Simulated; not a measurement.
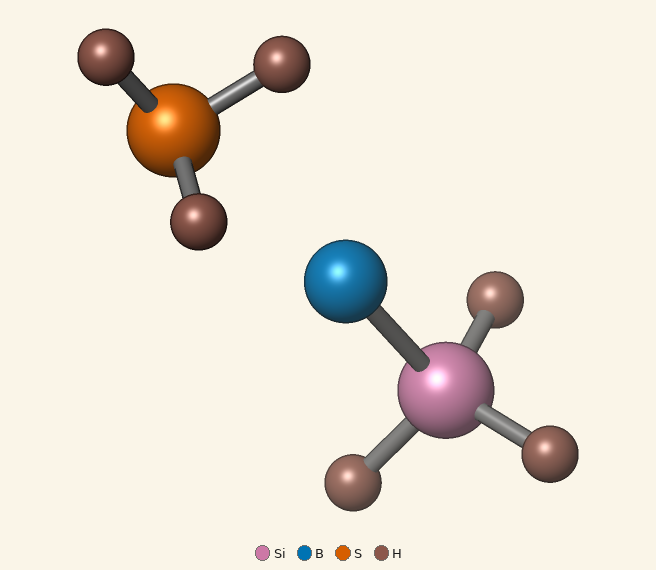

State: charge +1, singlet. Computed geometry: PBE0-D4/def2-TZVP optimisation. No frequency run is at hand to confirm it as a minimum. Level of theory: RKS PBE0-D4/def2-TZVPP.

### Estimate the LUMO energy (Kohn–Sham orbital).

−7.07 eV.

### What is the dispersion correction?

−10.4 kJ/mol.

### Give the HOMO energy (Kohn–Sham orbital) at this level.

−10.76 eV.

Run time: the PBE0-D4/def2-TZVPP run behind this (9 atoms in its input) needed 2.8 s of wall time on 2 threads of Arm Neoverse V1. The host was shared with other jobs. The program was a development build.
